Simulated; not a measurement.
C₂H₇Cl₂NSi: several calculations on one system

**1. Relaxation**

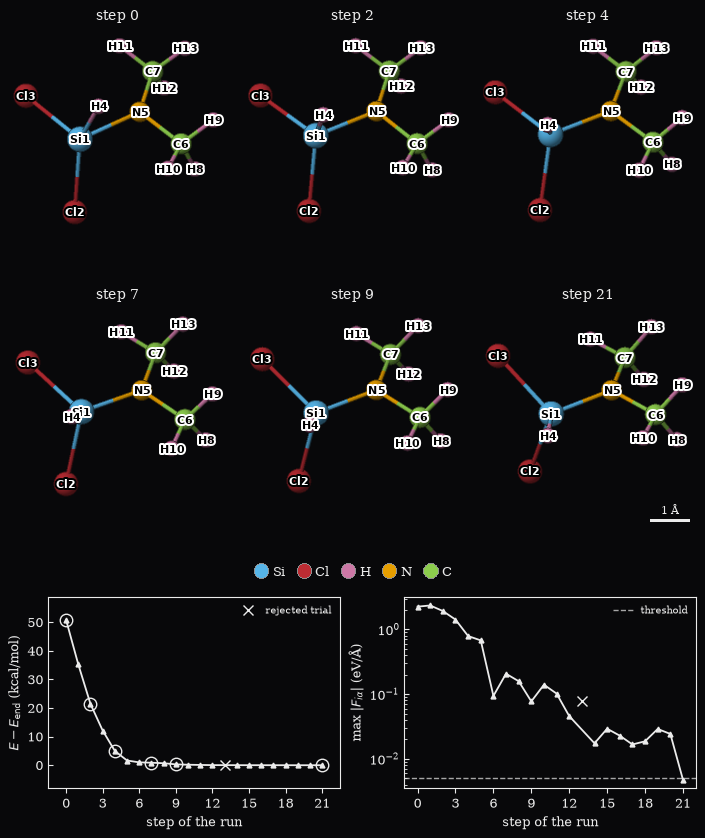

Frames of a relaxation of C2H7Cl2NSi (started from a transition state, displaced along its imaginary mode), marked on the history of the run. The picture is a ball-and-stick view, seen from a free direction.

The calculation used RKS PBE0-D4/def2-TZVP. Set-up: force threshold 0.005 eV/Å; at most 200 steps.

Question: Describe the path.

Answer: H4 moves most after the best rigid fit: 1.41 Å. By element the largest moves are H 1.41 Å, Cl 0.95 Å, C 0.31 Å, Si 0.13 Å, N 0.05 Å. Some distances before and after: Si1–Cl3 2.102 → 2.045 Å, Si1–H4 1.523 → 1.473 Å, Si1–N5 1.724 → 1.690 Å, N5–C7 1.415 → 1.445 Å. Bond angles that change, for instance: H4–Si1–N5 67.5° → 109.2°, Cl2–Si1–H4 148.0° → 107.1°, Si1–N5–C6 112.2° → 120.2°. Among other motions, groups turn about Si1–N5 by about 45°. Over 20 accepted moves (21 points after the start) the energy falls by 50.8 kcal/mol. The largest force component goes from 2.2 to 0.0048 eV/Å. The line search rejected the trial step at point 13 of the run, counted from 0. From step 0 to 2: H4 moves most (0.39 Å), energy −29.4 kcal/mol. From step 2 to 4: H4 moves most (0.39 Å), energy −16.4 kcal/mol. From step 4 to 7: H4 moves most (0.36 Å), energy −4.11 kcal/mol. From step 7 to 9: Cl2 moves most (0.26 Å), energy −0.58 kcal/mol. From step 9 to 21: Cl2 moves most (0.43 Å), energy −0.30 kcal/mol.

```
step  E − E(0), kcal/mol  largest force component, eV/Å      note
   0                0.00                         2.2482          
   1              -15.55                         2.3448          
   2              -29.39                         1.9249          
   3              -38.68                         1.4192          
   4              -45.83                         0.7905          
   5              -49.17                         0.6768          
   6              -49.80                         0.0939          
   7              -49.94                         0.2067          
   8              -50.11                         0.1585          
   9              -50.51                         0.0773          
  10              -50.63                         0.1398          
  11              -50.71                         0.1020          
  12              -50.77                         0.0458          
  13              -50.77                         0.0796  rejected
  14              -50.79                         0.0174          
  15              -50.80                         0.0292          
  16              -50.80                         0.0228          
  17              -50.81                         0.0167          
  18              -50.81                         0.0187          
  19              -50.81                         0.0290          
  20              -50.81                         0.0243          
  21              -50.81                         0.0048
```

**2. Relaxation**

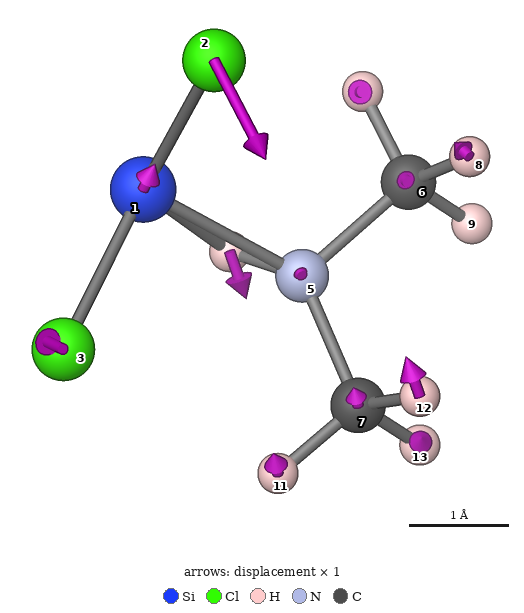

This is a relaxation of C2H7Cl2NSi (started from a transition state, displaced along its imaginary mode). The starting structure is drawn; purple arrows show the displacements, at their true length. The two geometries are superimposed by the best rigid fit.

The picture is a ball-and-stick view, seen at a tilt.

These are results of RKS PBE0-D4/def2-TZVP, not measurements. Set-up: force threshold 0.005 eV/Å; at most 200 steps.

**What did the optimiser do to the structure, and how much energy did it gain?**

The largest move after the best rigid fit is that of a Cl atom, 1.25 Å. Largest moves by element: Cl 1.25 Å, H 0.54 Å, Si 0.35 Å, C 0.25 Å, N 0.11 Å. Among the contacts that change: H–Si 1.814 → 2.450 Å, N–Si 1.967 → 2.049 Å, Cl–Si 2.066 → 2.144 Å, H–N 1.074 → 1.018 Å. Among the angles between lasting bonds that change: Si–N–H 65.8° → 100.6°, H–N–C 131.0° → 108.0°, Cl–Si–N 104.8° → 92.6°. Among other motions, groups turn about N–Si by about 40°. Over 13 accepted moves (14 points after the start) the energy falls by 1.163 eV. Largest force component: 2.4 eV/Å at the start, 0.0042 eV/Å at the end. The line search rejected the trial step at point 8 of the run, counted from 0.

**3. Reaction**

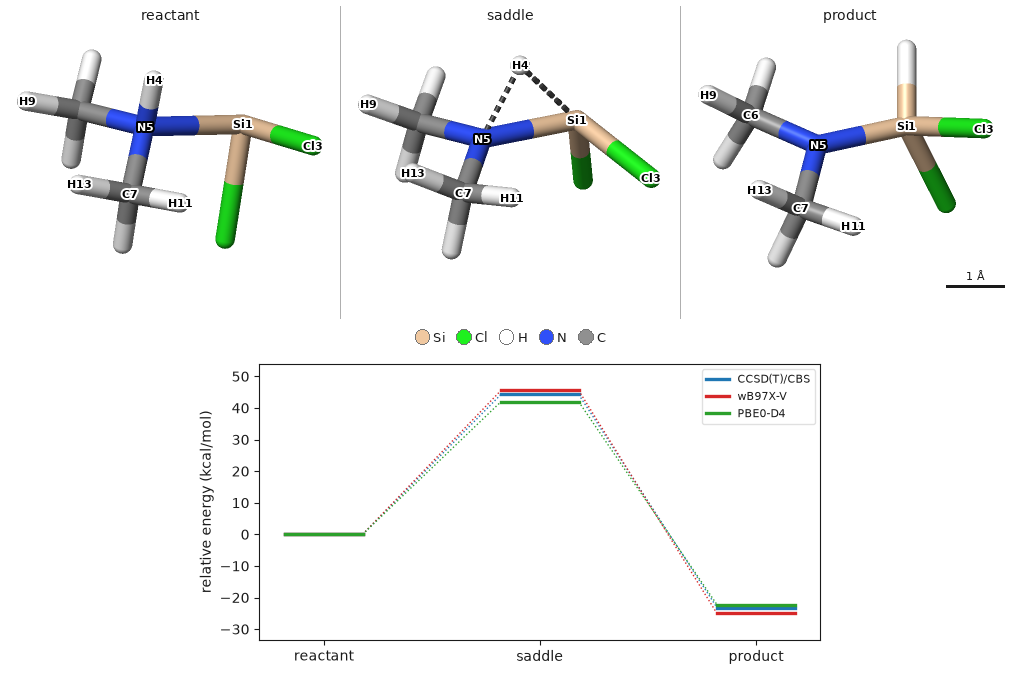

A reaction step of C₂H₇Cl₂NSi, with its energy diagram. Style: stick. Shown from a free direction. Dashed sticks mark bonds that form or break.

Stationary points at PBE0-D4/def2-TZVP, single-point energies with CCSD(T)/CBS, wB97X-V, PBE0-D4 (def2-TZVPP where no basis is named). The energies are electronic, without zero-point or thermal terms, and both ends are the minima reached downhill from the saddle, with any fragments still in contact. CCSD(T)/CBS stands for a frozen-core estimate: MP2 correlation extrapolated from def2-TZVPP and def2-QZVPP, CCSD(T) minus MP2 from the smaller set.

Describe the step and its energetics.

From the reactant over the saddle to the product, a bond forms: H–Si (2.45 → 1.61 → 1.47 Å). A bond breaks: H–N (1.02 → 1.44 → 2.58 Å). Bonds that stay but change much: N–Si (2.05 → 1.84 → 1.69 Å). The saddle has one imaginary mode, 1477i cm⁻¹. With CCSD(T)/CBS the barrier is 44.3 kcal/mol from the reactant and 67.5 kcal/mol from the product, and the product lies 23.2 kcal/mol below the reactant.

```csv
level,barrier from the reactant (kcal/mol),barrier from the product (kcal/mol),the product less the reactant (kcal/mol)
CCSD(T)/CBS,44.3,67.5,−23.2
wB97X-V,45.5,70.6,−25.0
PBE0-D4,42.0,64.2,−22.3
```

Against CCSD(T)/CBS, wB97X-V comes closest on the barrier from the reactant (+1.3 kcal/mol) and PBE0-D4 misses most (−2.3 kcal/mol).

**4. Path**

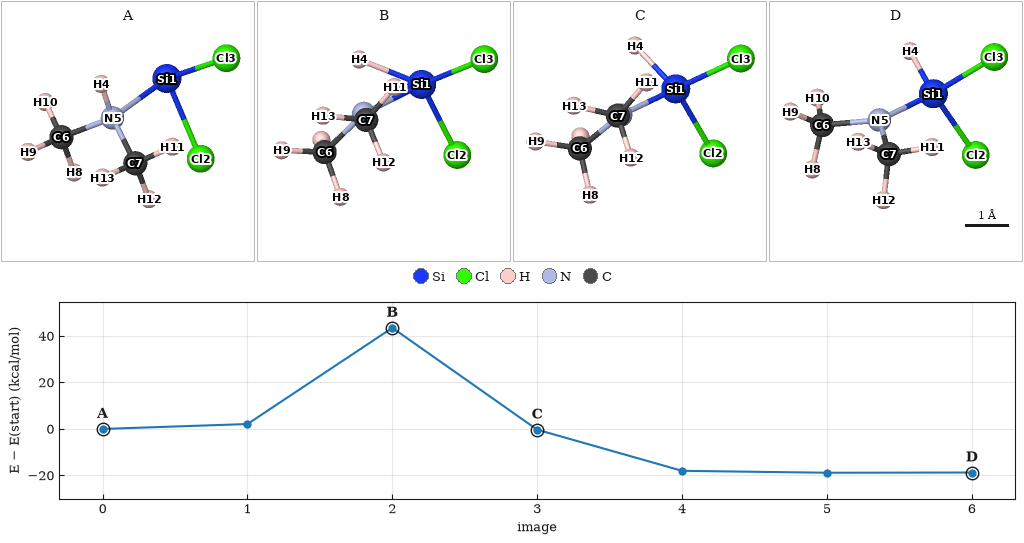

A nudged-elastic-band calculation for C$_{2}$H$_{7}$Cl$_{2}$NSi. Images are numbered from 0 (start) to 6 (end). Frames A to D are images 0, 2, 3, 6. A ball-and-stick model, seen from a free direction.

The calculation used RKS PBE0-D4/def2-SVP.

The input:
```yaml
crystal:
  periodic: [false, false, false]
  atoms:
    - {symbol: Si, position_ang: [-0.619291, -1.896539, -0.475292]}
    - {symbol: Cl, position_ang: [1.179398, -1.783269, -1.630786]}
    - {symbol: Cl, position_ang: [-2.064878, -1.202148, -1.898188]}
    - {symbol: H, position_ang: [-1.296834, 0.169594, 0.653095]}
    - {symbol: N, position_ang: [-0.367700, -0.007416, 0.276042]}
    - {symbol: C, position_ang: [0.585648, -0.080183, 1.392362]}
    - {symbol: C, position_ang: [-0.039280, 1.085220, -0.651665]}
    - {symbol: H, position_ang: [1.572050, -0.307722, 0.987931]}
    - {symbol: H, position_ang: [0.625008, 0.867132, 1.934638]}
    - {symbol: H, position_ang: [0.290025, -0.883700, 2.067708]}
    - {symbol: H, position_ang: [-0.781730, 1.111410, -1.446862]}
    - {symbol: H, position_ang: [0.937971, 0.886956, -1.087821]}
    - {symbol: H, position_ang: [-0.020289, 2.040767, -0.121163]}
basis:
  gaussian: {orbitals: def2-SVP}
hamiltonian: {xc: pbe0, dispersion: d4}
neb:
  images: 5
  climbing: true
  max_iterations: 40
  initial_path: idpp
  final_atoms:
    - {symbol: Si, position_ang: [-0.791880, -1.311420, -0.411955]}
    - {symbol: Cl, position_ang: [0.466245, -2.491074, -1.537876]}
    - {symbol: Cl, position_ang: [-2.404330, -0.910602, -1.604317]}
    - {symbol: H, position_ang: [-1.199328, -2.106358, 0.759427]}
    - {symbol: N, position_ang: [-0.097003, 0.137225, 0.113583]}
    - {symbol: C, position_ang: [0.636695, 0.181911, 1.358914]}
    - {symbol: C, position_ang: [0.174307, 1.249265, -0.768424]}
    - {symbol: H, position_ang: [1.722632, 0.161920, 1.197932]}
    - {symbol: H, position_ang: [0.392979, 1.097274, 1.910223]}
    - {symbol: H, position_ang: [0.373465, -0.668894, 1.991162]}
    - {symbol: H, position_ang: [-0.436223, 1.182352, -1.669825]}
    - {symbol: H, position_ang: [1.229455, 1.283895, -1.069437]}
    - {symbol: H, position_ang: [-0.066914, 2.194605, -0.269407]}
```

Run as
```bash
dft run in.yaml --threads 2 --pin off --events-out ev --progress --plain --max-ram 31744MiB --backend cpu
```

### Read off the barrier and say what moves.

A hydrogen atom shifts from one atom to another. Breaking: H4–N5 (1.02 → 1.46 at the top → 2.58 Å). Forming: Si1–H4 (2.45 → 1.61 at the top → 1.47 Å). Forward barrier 43.5 kcal/mol, backward barrier 62.3 kcal/mol, with image 2 at the top; the reaction energy is −18.8 kcal/mol. Image 5 lies below both ends, at −18.8 kcal/mol, so an end isn't at the bottom of its valley. The band converged in 12 iterations. The largest component of the band force went from 4.8 to 0.03 eV/Å. The climbing image converged on the top of the path. The largest force component is 0.31 eV/Å at the start and 0.39 eV/Å at the end; unless such forces sit on atoms held in place, that end is no minimum, and the barrier measured from it can be far off.

The run took of the order of 10 core-minutes on a shared host.

Hardware for the timed runs behind this: 2 threads of AMD EPYC 7R13, plus one NVIDIA H100 GPU for one of the runs. The machines and some GPUs were shared, and the program was a development build.
